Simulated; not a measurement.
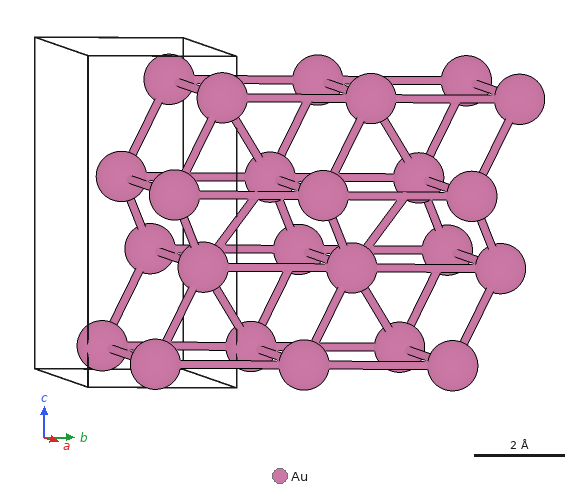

This is the input geometry for a relaxation of solid Au (built on the iodine_64 type) (coarse preliminary run). A ball-and-stick model of the cell of the calculation, repeated 2 × 3 × 1 with one cell outlined, seen from a free direction.

Case: iodine type (Cmce, No. 64).

Method: DFT PBE, scalar-relativistic, plane waves, PAW.

Input
```yaml
crystal:
  lattice:
    - [2.7748612535, -1.8339710146, 0.0]
    - [2.7748612535, 1.8339710146, 0.0]
    - [0.0, 0.0, 7.4812248269]
  atoms:
    - { symbol: Au, position: [0.85, 0.15, 0.117] }
    - { symbol: Au, position: [0.65, 0.35, 0.617] }
    - { symbol: Au, position: [0.15, 0.85, 0.883] }
    - { symbol: Au, position: [0.35, 0.65, 0.383] }
basis:
  ecutwfc: 420
kpoints:
  mp_grid: { grid: [6, 6, 2] }
hamiltonian:
  xc: pbe
scf:
  occupations: { method: gaussian, width: 0.1 }
  lower_state_search: "off"
output:
  forces: true
  stress: true
  eigenvalues: true
relax:
  adjacent_minimum: "off"
  f_tol: 0.04
  max_steps: 70
  cell: { stress_tol: 0.4 }
```

Predict the outcome.

Answer. Over 9 accepted moves (11 points after the start) the energy falls by 1920 meV per atom. Largest force component: 14 eV/Å at the start, 0.00022 eV/Å at the end. The pressure goes from 50.14 to 0.02 GPa. The SCF was repeated twice at an unchanged geometry on a basis and grid sized afresh for the cell, which shifted the energy by 1.5 meV per atom at most. The largest moves relative to the cell, 0.42 Å, are those of Au1, Au2, Au3 and Au4. Au4 goes roughly along [−1 1 0]. Cell: a = b 3.326 → 3.071 Å (−7.7 %), c 7.481 → 7.666 Å (+2.5 %), γ 66.9° → 86.3°. Volume −5.2 %. Near-neighbour distances that change, for instance: Au1–Au3 2.068 → 2.844 Å, Au1–Au4 3.415 → 2.948 Å, Au1–Au3 (another image) 3.362 → 2.948 Å, Au1–Au3 (another image) 3.108 → 2.844 Å. The space group (tolerance 0.01 Å) goes from Cmce (No. 64) to Fmmm (No. 69).

History of the run:

| step | E − E(0), meV/atom | largest force component, eV/Å | pressure, GPa | volume, Å³/atom | note |
| --- | --- | --- | --- | --- | --- |
| 0 | 0.00 | 13.9448 | 50.14 | 19.036 |  |
| 1 | -1485.71 | 1.0243 | 7.66 | 20.066 |  |
| 2 | -1636.99 | 0.9664 | 7.16 | 18.955 |  |
| 3 | -1819.20 | 0.4575 | 2.28 | 18.415 |  |
| 4 | -1882.68 | 0.2831 | 3.84 | 17.819 |  |
| 5 | -1908.17 | 0.1364 | -1.15 | 18.286 |  |
| 6 | -1915.88 | 0.0034 | 0.03 | 18.063 |  |
| 7 | -1918.49 | 0.0005 | 0.45 | 17.975 |  |
| 8 | -1918.56 | 0.0001 | -0.09 | 18.044 |  |
| 9 | -1920.10 | 0.0001 | 0.08 | 18.044 | same geometry, new basis |
| 10 | -1920.29 | 0.0002 | 0.02 | 18.042 |  |
| 11 | -1920.30 | 0.0002 | 0.02 | 18.042 | same geometry, new basis |

The structure at the end:

```
Au
1.0
     2.24032   -2.10117    0.00000
     2.24032    2.10117    0.00000
     0.00000    0.00000    7.66560
Au
4
Direct
  0.74999 0.25001 0.12500
  0.75001 0.24999 0.62500
  0.25001 0.74999 0.87500
  0.24999 0.75001 0.37500
```

After the run, drawn alike:

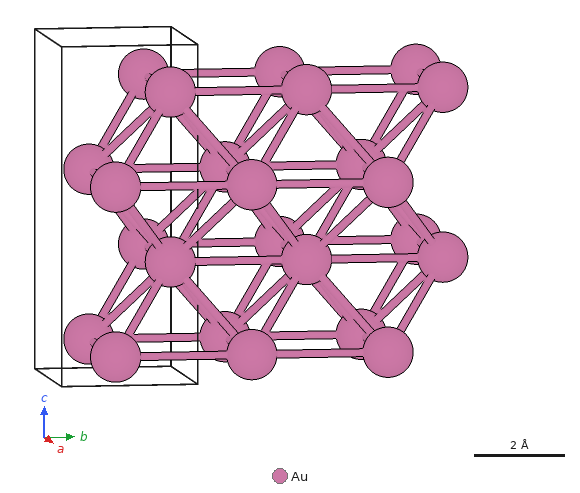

Limits of the set-up: the k-point mesh is coarse for a cell with partly filled bands.

Time and hardware: the PBE cell relaxation behind this (4 atoms in its input) took 51 s of wall time on one thread (processor not recorded). The program was a development build.
